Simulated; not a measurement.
# Rhodium, beta-Sn type under revPBE: structure, energy and stiffness, part 2 of 2

The plan for rhodium in the beta-Sn type structure: relax it, solve it on a dense k-mesh, then scale the cell to 7 volumes from 88 to 112 % of the relaxed one and try a fit of the equation of state. Spin polarisation is left out. The k-meshes are 14×14×9 for the relaxation; 20×20×19 for the dense run; 14×14×13 for the volumes.

DFT, revPBE, plane waves (420 eV) with PAW, scalar-relativistic. Earlier steps stand in the parts before.

## (3) Single point on a dense mesh

Input file input.yaml:

```yaml
crystal:
  lattice:
    - [-2.6886974592, 3.0935503379, 1.3194238219]
    - [3.0935503379, -2.6886974592, 1.3194238219]
    - [1.88286566, 1.88286566, -0.5779350331]
  atoms:
    - { symbol: Rh, position: [0.0102097093, 0.9897902907, 1.0] }
    - { symbol: Rh, position: [0.7397902907, 0.2602097093, 0.5] }
hamiltonian:
  xc: revpbe
  pseudopotentials:
    kind: paw
    paw:
      Rh: "pseudopotentials/Rh.paw"
basis:
  ecutwfc: 420
  fft_grid_basis: typed
kpoints:
  mp_grid: { grid: [20, 20, 19], shift: [0, 0, 0] }
magnetization:
  spin_polarized: false
scf:
  occupations: { method: fermi_dirac, width: 0.1 }
output:
  write_density: true
  write_potential: true
  elf: true
  volumetric_format: npy
```

Log, cut to the lines that bear on the results:

```text
Warning: RAYON_NUM_THREADS=2 ignored (pool sized by the plan → 2); use --threads N
[...]
Pseudopotentials: kind: paw
Pseudopotential: Rh, paw, valence charge 17, recommended cutoff 420 eV (normal), <dir>
Functional definition: revPBE
[...]
Crystal: 2 atoms, lattice volume = 30.083 Å³
Basis set: ecut = 420 eV, 597 PW (Γ)
Bands: 21, of which v1, the nominal top of the filled ones, is band 17 counted from 1 (16 counted from 0)
Symmetry: 4 space group operations
Space group: C2/c (ITA 15), of the structure as read, at distance tolerance 3.1e-5 Å
k-points: 2001 of 7600
[...]
SCF iter   1: F=—  HF=-12816.067181 eV  |F-HF|=—  |Δ(HF+E_count)|=         —  Δρ=1.18e-2  dr2=1.35e-2  ethr=1.77e-3  ⟨swp⟩=4.7  Hψ=163134  notcnv=0
[...]
SCF iter   6: F=-12816.066264 eV  HF=-12816.066264 eV  |F-HF|=7.62e-9  |Δ(HF+E_count)|=   1.19e-7  Δρ=2.62e-5  dr2=7.68e-8  ethr=2.94e-10  ⟨swp⟩=1.5  Hψ=114156  notcnv=0
[...]
SCF converged after 6 iterations
Free energy (F): -12816.066264 eV
[...]
E sigma→0 (E₀):  -12816.018694 eV
Entropy (-TS):   -0.095141 eV (-47.570 meV/atom)
Fermi energy:    20.040338 eV
[...]
--- Band table (eV; the first three rows and the last of 2001) ---
  k-point 0: bands = ["-58.6564", "-58.5212", "-26.9129", "-26.3990", "-26.2698", "-26.1947", "-26.1773", "-26.1466", "12.7494", "14.2935", "15.3432", "16.2767", "16.8938", "18.4230", "18.5044", "19.2839", "19.7029", "20.2141", "21.1955", "22.6623", "29.9885"]
[...]
```

It took 31 s on 2 threads of an Arm CPU, shared host; peak memory 1.1 GiB.

The maps below are laid out on this run's own conventional cell (a, b, c = 2.700, 8.177, 2.725 Å).

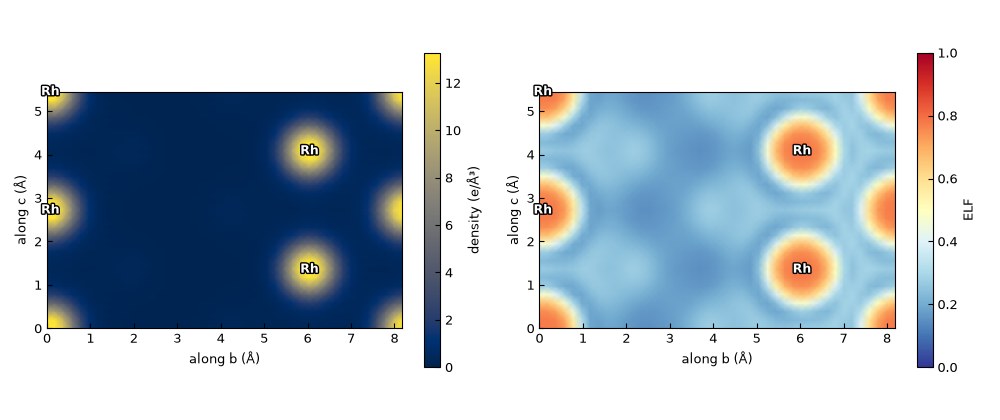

Density (left) and ELF (right) in a lattice plane of the grid's cell (edges 8.18 and 2.72 Å, at 0.000 of the third edge), which holds Rh. Only atoms in the plane are labelled; the density scale stops at 13.28 e/Å³. Both are smooth fields of the valence electrons: close to the nuclei they are not physical.

## (4) Volume × 0.88

Input file input.yaml:

```yaml
crystal:
  lattice:
    - [-2.5765356791, 2.9644997036, 1.2643827]
    - [2.9644997036, -2.5765356791, 1.2643827]
    - [1.8043199823, 1.8043199823, -0.5538258787]
  atoms:
    - { symbol: Rh, position: [0.0102097093, 0.9897902907, 1.0] }
    - { symbol: Rh, position: [0.7397902907, 0.2602097093, 0.5] }
hamiltonian:
  xc: revpbe
  pseudopotentials:
    kind: paw
    paw:
      Rh: "pseudopotentials/Rh.paw"
basis:
  ecutwfc: 420
  fft_grid_basis: typed
kpoints:
  mp_grid: { grid: [14, 14, 13], shift: [0, 0, 0] }
magnetization:
  spin_polarized: false
scf:
  occupations: { method: fermi_dirac, width: 0.1 }
  lower_state_search: "off"
output:
  stress: true
```

Log, cut to the lines that bear on the results:

```text
Warning: RAYON_NUM_THREADS=2 ignored (pool sized by the plan → 2); use --threads N
[...]
[... 3 set-up lines as earlier in the session ...]
[...]
Crystal: 2 atoms, lattice volume = 26.473 Å³
Basis set: ecut = 420 eV, 509 PW (Γ)
Bands: 21, of which v1, the nominal top of the filled ones, is band 17 counted from 1 (16 counted from 0)
[... 1 set-up line as earlier in the session ...]
Space group: C2/c (ITA 15), of the structure as read, at distance tolerance 3.0e-5 Å
k-points: 687 of 2548
[...]
SCF iter   1: F=—  HF=-12815.691138 eV  |F-HF|=—  |Δ(HF+E_count)|=         —  Δρ=1.37e-2  dr2=1.17e-2  ethr=1.77e-3  ⟨swp⟩=4.9  Hψ=57551  notcnv=0
[...]
SCF iter   6: F=-12815.691704 eV  HF=-12815.691704 eV  |F-HF|=1.52e-8  |Δ(HF+E_count)|=   5.28e-8  Δρ=1.66e-5  dr2=2.18e-8  ethr=2.94e-10  ⟨swp⟩=4.6  Hψ=52578  notcnv=0
[...]
SCF converged after 6 iterations
Free energy (F): -12815.691704 eV
[...]
E sigma→0 (E₀):  -12815.655923 eV
Entropy (-TS):   -0.071563 eV (-35.781 meV/atom)
Fermi energy:    23.619376 eV
[...]
--- Stress (GPa, compression-positive) ---
       40.380446      -1.782623      -0.675839
       -1.782623      40.380446      -0.675839
       -0.675839      -0.675839      34.380656
  P = ⅓ Tr σ = 38.3805 GPa (383.805 kbar)
```

Wall time 9 s (2 threads of an Arm CPU, shared host); peak memory 0.53 GiB.

## (5) Volume × 0.92

Edit input.yaml of step 4 so:

```diff
@@ -2,5 +2,5 @@
   lattice:
-    - [-2.5765356791, 2.9644997036, 1.2643827]
-    - [2.9644997036, -2.5765356791, 1.2643827]
-    - [1.8043199823, 1.8043199823, -0.5538258787]
+    - [-2.6149971059, 3.008752492, 1.2832568662]
+    - [3.008752492, -2.6149971059, 1.2832568662]
+    - [1.8312541022, 1.8312541022, -0.5620931554]
   atoms:
@@ -26 +26,5 @@
   stress: true
+  write_density: true
+  write_potential: true
+  elf: true
+  volumetric_format: npy
```

Log, cut to the lines that bear on the results:

```text
Warning: RAYON_NUM_THREADS=2 ignored (pool sized by the plan → 2); use --threads N
[...]
[... 3 set-up lines as earlier in the session ...]
[...]
Crystal: 2 atoms, lattice volume = 27.676 Å³
Basis set: ecut = 420 eV, 541 PW (Γ)
Bands: 21, of which v1, the nominal top of the filled ones, is band 17 counted from 1 (16 counted from 0)
[... 2 set-up lines as earlier in the session ...]
k-points: 687 of 2548
[...]
SCF iter   1: F=—  HF=-12815.916742 eV  |F-HF|=—  |Δ(HF+E_count)|=         —  Δρ=1.29e-2  dr2=1.24e-2  ethr=1.77e-3  ⟨swp⟩=4.8  Hψ=56902  notcnv=0
[...]
SCF iter   6: F=-12815.916898 eV  HF=-12815.916898 eV  |F-HF|=2.33e-8  |Δ(HF+E_count)|=   1.61e-7  Δρ=1.89e-5  dr2=3.02e-8  ethr=2.94e-10  ⟨swp⟩=6.2  Hψ=95177  notcnv=0
[...]
SCF converged after 6 iterations
Free energy (F): -12815.916898 eV
[...]
E sigma→0 (E₀):  -12815.877904 eV
Entropy (-TS):   -0.077986 eV (-38.993 meV/atom)
Fermi energy:    22.321456 eV
[...]
--- Stress (GPa, compression-positive) ---
       23.416571      -1.259296      -0.358583
       -1.259296      23.416571      -0.358583
       -0.358583      -0.358583      19.912137
  P = ⅓ Tr σ = 22.2484 GPa (222.484 kbar)
--- Band table (eV; the first three rows and the last of 687) ---
  k-point 0: bands = ["-56.6231", "-56.4304", "-24.9882", "-24.3284", "-24.1724", "-24.0515", "-24.0409", "-23.9976", "14.4473", "15.8285", "16.9980", "18.0522", "18.7573", "20.4982", "20.5781", "21.4545", "21.9494", "22.5343", "23.6635", "24.9921", "33.1455"]
[...]
```

It took 13 s on 2 threads of an Arm CPU, shared host; peak memory 0.56 GiB.

## (6) Volume × 0.96

Edit input.yaml of step 5 so:

```diff
@@ -2,5 +2,5 @@
   lattice:
-    - [-2.6149971059, 3.008752492, 1.2832568662]
-    - [3.008752492, -2.6149971059, 1.2832568662]
-    - [1.8312541022, 1.8312541022, -0.5620931554]
+    - [-2.6523592552, 3.0517404783, 1.3015915843]
+    - [3.0517404783, -2.6523592552, 1.3015915843]
+    - [1.85741841, 1.85741841, -0.5701241427]
   atoms:
@@ -26,5 +26 @@
   stress: true
-  write_density: true
-  write_potential: true
-  elf: true
-  volumetric_format: npy
```

Log, cut to the lines that bear on the results:

```text
Warning: RAYON_NUM_THREADS=2 ignored (pool sized by the plan → 2); use --threads N
[...]
[... 3 set-up lines as earlier in the session ...]
[...]
Crystal: 2 atoms, lattice volume = 28.879 Å³
Basis set: ecut = 420 eV, 573 PW (Γ)
Bands: 21, of which v1, the nominal top of the filled ones, is band 17 counted from 1 (16 counted from 0)
[... 2 set-up lines as earlier in the session ...]
k-points: 687 of 2548
[...]
SCF iter   1: F=—  HF=-12816.035228 eV  |F-HF|=—  |Δ(HF+E_count)|=         —  Δρ=1.24e-2  dr2=1.34e-2  ethr=1.77e-3  ⟨swp⟩=4.8  Hψ=56402  notcnv=0
[...]
SCF iter   7: F=-12816.034697 eV  HF=-12816.034697 eV  |F-HF|=2.47e-10  |Δ(HF+E_count)|=   2.03e-8  Δρ=5.23e-6  dr2=4.04e-9  ethr=2.94e-10  ⟨swp⟩=4.0  Hψ=47269  notcnv=0
[...]
SCF converged after 7 iterations
Free energy (F): -12816.034697 eV
[...]
E sigma→0 (E₀):  -12815.992304 eV
Entropy (-TS):   -0.084785 eV (-42.392 meV/atom)
Fermi energy:    21.132038 eV
[...]
--- Stress (GPa, compression-positive) ---
       10.152167      -0.840198      -0.110683
       -0.840198      10.152167      -0.110683
       -0.110683      -0.110683       8.608219
  P = ⅓ Tr σ = 9.6375 GPa (96.375 kbar)
```

It took 10 s on 2 threads of an Arm CPU, shared host; peak memory 0.55 GiB.

## (7) Volume × 1.0

Edit input.yaml of step 6 so:

```diff
@@ -2,5 +2,5 @@
   lattice:
-    - [-2.6523592552, 3.0517404783, 1.3015915843]
-    - [3.0517404783, -2.6523592552, 1.3015915843]
-    - [1.85741841, 1.85741841, -0.5701241427]
+    - [-2.6886974592, 3.0935503379, 1.3194238219]
+    - [3.0935503379, -2.6886974592, 1.3194238219]
+    - [1.88286566, 1.88286566, -0.5779350331]
   atoms:
@@ -26 +26,5 @@
   stress: true
+  write_density: true
+  write_potential: true
+  elf: true
+  volumetric_format: npy
```

Log, cut to the lines that bear on the results:

```text
Warning: RAYON_NUM_THREADS=2 ignored (pool sized by the plan → 2); use --threads N
[...]
[... 3 set-up lines as earlier in the session ...]
[...]
Crystal: 2 atoms, lattice volume = 30.083 Å³
Basis set: ecut = 420 eV, 597 PW (Γ)
Bands: 21, of which v1, the nominal top of the filled ones, is band 17 counted from 1 (16 counted from 0)
[... 2 set-up lines as earlier in the session ...]
k-points: 687 of 2548
[...]
SCF iter   1: F=—  HF=-12816.069791 eV  |F-HF|=—  |Δ(HF+E_count)|=         —  Δρ=1.21e-2  dr2=1.43e-2  ethr=1.77e-3  ⟨swp⟩=4.7  Hψ=55987  notcnv=0
[...]
SCF iter   6: F=-12816.068566 eV  HF=-12816.068566 eV  |F-HF|=8.11e-9  |Δ(HF+E_count)|=   1.16e-7  Δρ=2.69e-5  dr2=8.29e-8  ethr=2.94e-10  ⟨swp⟩=6.0  Hψ=94743  notcnv=0
[...]
SCF converged after 6 iterations
Free energy (F): -12816.068566 eV
[...]
E sigma→0 (E₀):  -12816.022593 eV
Entropy (-TS):   -0.091946 eV (-45.973 meV/atom)
Fermi energy:    20.038336 eV
[...]
--- Stress (GPa, compression-positive) ---
       -0.208007      -0.503881       0.082445
       -0.503881      -0.208007       0.082445
        0.082445       0.082445      -0.214773
  P = ⅓ Tr σ = -0.2103 GPa (-2.103 kbar)
--- Band table (eV; the first three rows and the last of 687) ---
  k-point 0: bands = ["-58.6566", "-58.5213", "-26.9126", "-26.3960", "-26.2736", "-26.1943", "-26.1811", "-26.1436", "12.7495", "14.2965", "15.3401", "16.2746", "16.8956", "18.4253", "18.5026", "19.2820", "19.7025", "20.2137", "21.1976", "22.6622", "29.9883"]
[...]
```

Wall time 13 s (2 threads of an Arm CPU, shared host); peak memory 0.59 GiB.

## (8) Volume × 1.04

Edit input.yaml of step 7 so:

```diff
@@ -2,5 +2,5 @@
   lattice:
-    - [-2.6886974592, 3.0935503379, 1.3194238219]
-    - [3.0935503379, -2.6886974592, 1.3194238219]
-    - [1.88286566, 1.88286566, -0.5779350331]
+    - [-2.7240791148, 3.134259616, 1.3367866527]
+    - [3.134259616, -2.7240791148, 1.3367866527]
+    - [1.9076430496, 1.9076430496, -0.5855403135]
   atoms:
@@ -26,5 +26 @@
   stress: true
-  write_density: true
-  write_potential: true
-  elf: true
-  volumetric_format: npy
```

Log, cut to the lines that bear on the results:

```text
Warning: RAYON_NUM_THREADS=2 ignored (pool sized by the plan → 2); use --threads N
[...]
[... 3 set-up lines as earlier in the session ...]
[...]
Crystal: 2 atoms, lattice volume = 31.286 Å³
Basis set: ecut = 420 eV, 629 PW (Γ)
Bands: 21, of which v1, the nominal top of the filled ones, is band 17 counted from 1 (16 counted from 0)
[... 1 set-up line as earlier in the session ...]
Space group: C2/c (ITA 15), of the structure as read, at distance tolerance 3.2e-5 Å
k-points: 687 of 2548
[...]
SCF iter   1: F=—  HF=-12816.038778 eV  |F-HF|=—  |Δ(HF+E_count)|=         —  Δρ=1.18e-2  dr2=1.49e-2  ethr=1.77e-3  ⟨swp⟩=4.7  Hψ=55846  notcnv=0
[...]
SCF iter   6: F=-12816.036974 eV  HF=-12816.036974 eV  |F-HF|=6.93e-9  |Δ(HF+E_count)|=   1.80e-7  Δρ=2.78e-5  dr2=9.59e-8  ethr=2.94e-10  ⟨swp⟩=3.0  Hψ=60621  notcnv=0
[...]
SCF converged after 6 iterations
Free energy (F): -12816.036974 eV
[...]
E sigma→0 (E₀):  -12815.987253 eV
Entropy (-TS):   -0.099442 eV (-49.721 meV/atom)
Fermi energy:    19.029855 eV
[...]
--- Stress (GPa, compression-positive) ---
       -8.277212      -0.235167       0.232240
       -0.235167      -8.277212       0.232240
        0.232240       0.232240      -7.083501
  P = ⅓ Tr σ = -7.8793 GPa (-78.793 kbar)
```

Run time: 9.7 s. Hardware: 2 threads of an Arm CPU, shared host; peak memory 0.58 GiB.

## (9) Volume × 1.08

Edit input.yaml of step 8 so:

```diff
@@ -2,5 +2,5 @@
   lattice:
-    - [-2.7240791148, 3.134259616, 1.3367866527]
-    - [3.134259616, -2.7240791148, 1.3367866527]
-    - [1.9076430496, 1.9076430496, -0.5855403135]
+    - [-2.7585647899, 3.1739380006, 1.3537097993]
+    - [3.1739380006, -2.7585647899, 1.3537097993]
+    - [1.9317929937, 1.9317929937, -0.5929530032]
   atoms:
@@ -26 +26,5 @@
   stress: true
+  write_density: true
+  write_potential: true
+  elf: true
+  volumetric_format: npy
```

Log, cut to the lines that bear on the results:

```text
Warning: RAYON_NUM_THREADS=2 ignored (pool sized by the plan → 2); use --threads N
[...]
[... 3 set-up lines as earlier in the session ...]
[...]
Crystal: 2 atoms, lattice volume = 32.489 Å³
Basis set: ecut = 420 eV, 639 PW (Γ)
Bands: 21, of which v1, the nominal top of the filled ones, is band 17 counted from 1 (16 counted from 0)
[... 2 set-up lines as earlier in the session ...]
k-points: 687 of 2548
[...]
SCF iter   1: F=—  HF=-12815.956770 eV  |F-HF|=—  |Δ(HF+E_count)|=         —  Δρ=1.14e-2  dr2=1.52e-2  ethr=1.77e-3  ⟨swp⟩=4.7  Hψ=55641  notcnv=0
[...]
SCF iter   7: F=-12815.954516 eV  HF=-12815.954516 eV  |F-HF|=1.87e-10  |Δ(HF+E_count)|=   1.82e-8  Δρ=5.09e-6  dr2=5.72e-9  ethr=2.94e-10  ⟨swp⟩=7.2  Hψ=85741  notcnv=0
[...]
SCF converged after 7 iterations
Free energy (F): -12815.954516 eV
[...]
E sigma→0 (E₀):  -12815.900897 eV
Entropy (-TS):   -0.107239 eV (-53.619 meV/atom)
Fermi energy:    18.097394 eV
[...]
--- Stress (GPa, compression-positive) ---
      -14.531973      -0.021790       0.347757
       -0.021790     -14.531973       0.347757
        0.347757       0.347757     -12.406345
  P = ⅓ Tr σ = -13.8234 GPa (-138.234 kbar)
--- Band table (eV; the first three rows and the last of 687) ---
  k-point 0: bands = ["-60.3917", "-60.2948", "-28.5677", "-28.1553", "-28.0568", "-28.0151", "-27.9850", "-27.9599", "11.3303", "12.9794", "13.9171", "14.7508", "15.3017", "16.6587", "16.7333", "17.4307", "17.7920", "18.2433", "19.1087", "20.7015", "27.3028"]
[...]
```

It took 14 s on 2 threads of an Arm CPU, shared host; peak memory 0.6 GiB.

## (10) Volume × 1.12

Edit input.yaml of step 9 so:

```diff
@@ -2,5 +2,5 @@
   lattice:
-    - [-2.7585647899, 3.1739380006, 1.3537097993]
-    - [3.1739380006, -2.7585647899, 1.3537097993]
-    - [1.9317929937, 1.9317929937, -0.5929530032]
+    - [-2.7922091397, 3.2126483767, 1.3702200826]
+    - [3.2126483767, -2.7922091397, 1.3702200826]
+    - [1.9553537668, 1.9553537668, -0.6001848501]
   atoms:
@@ -26,5 +26 @@
   stress: true
-  write_density: true
-  write_potential: true
-  elf: true
-  volumetric_format: npy
```

Log, cut to the lines that bear on the results:

```text
Warning: RAYON_NUM_THREADS=2 ignored (pool sized by the plan → 2); use --threads N
[...]
[... 3 set-up lines as earlier in the session ...]
[...]
Crystal: 2 atoms, lattice volume = 33.692 Å³
Basis set: ecut = 420 eV, 663 PW (Γ)
Bands: 21, of which v1, the nominal top of the filled ones, is band 17 counted from 1 (16 counted from 0)
[... 2 set-up lines as earlier in the session ...]
k-points: 687 of 2548
[...]
SCF iter   1: F=—  HF=-12815.835312 eV  |F-HF|=—  |Δ(HF+E_count)|=         —  Δρ=1.10e-2  dr2=1.51e-2  ethr=1.77e-3  ⟨swp⟩=4.7  Hψ=55465  notcnv=0
[...]
SCF iter   7: F=-12815.832759 eV  HF=-12815.832759 eV  |F-HF|=3.24e-10  |Δ(HF+E_count)|=   2.19e-8  Δρ=5.19e-6  dr2=6.54e-9  ethr=2.94e-10  ⟨swp⟩=4.0  Hψ=47514  notcnv=0
[...]
SCF converged after 7 iterations
Free energy (F): -12815.832759 eV
[...]
E sigma→0 (E₀):  -12815.775108 eV
Entropy (-TS):   -0.115300 eV (-57.650 meV/atom)
Fermi energy:    17.232826 eV
[...]
--- Stress (GPa, compression-positive) ---
      -19.344820       0.147529       0.436013
        0.147529     -19.344820       0.436013
        0.436013       0.436013     -16.500609
  P = ⅓ Tr σ = -18.3968 GPa (-183.968 kbar)
```

Wall time 10 s (2 threads of an Arm CPU, shared host); peak memory 0.6 GiB.

## (11) Fitting the volumes

The cell was scaled evenly, with its shape and the fractional positions fixed.

| V (Å³/atom) | E − E₀ (meV/atom) | P from the stress (GPa) | P from the fit (GPa) |
| --- | --- | --- | --- |
| 13.236 | 183.4 | 38.38 | 38.04 |
| 13.838 | 72.4 | 22.25 | 21.79 |
| 14.440 | 15.2 | 9.64 | 9.16 |
| 15.041 | 0.1 | -0.21 | -0.69 |
| 15.643 | 17.7 | -7.88 | -8.37 |
| 16.245 | 60.9 | -13.82 | -14.35 |
| 16.846 | 123.8 | -18.40 | -18.99 |

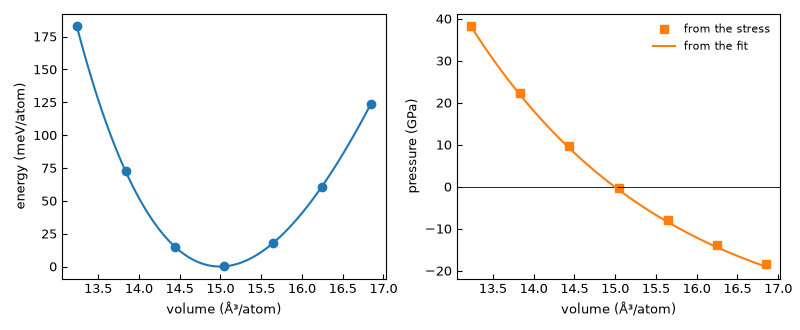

Energy and pressure against volume; the lines are the Birch-Murnaghan fit.

Fit (Birch-Murnaghan, third order): V₀ = 14.994 Å³/atom, B₀ = 221 GPa, B₀′ = 5.2, largest residual 0.05 meV/atom.

The fit is made to E(σ → 0), while the stress belongs to the free energy F; that is one source of the offset between the two pressures.

## (12) Outcome

This closing draws on all 2 parts.

```
                      quantity                                  value
space group (spins left aside)                          Cmcm (No. 63)
             conventional cell  a = 2.700 Å, b = 8.177 Å, c = 2.725 Å
                        volume                         15.041 Å³/atom
             shortest distance                                2.597 Å
               gap on the mesh           none (levels filled in part)
               relative to fcc                          +205 meV/atom
                   V₀, B₀, B₀′           14.994 Å³/atom, 221 GPa, 5.2
```

**Reading.** The relaxation enlarged the cell by 4.2 % in volume. What began as beta-Sn type has relaxed into Cmcm. What follows belongs to that structure, not to the type named at the start. The mesh has less symmetry than the lattice, which may have let the distortion in. Against the reference form of rhodium (fcc, computed apart with the same settings) it stands 205 meV/atom higher. No gap shows: it is a metal or semimetal at this level. B₀ comes out at 221 GPa; letting shape and positions relax at each volume could only lower it.
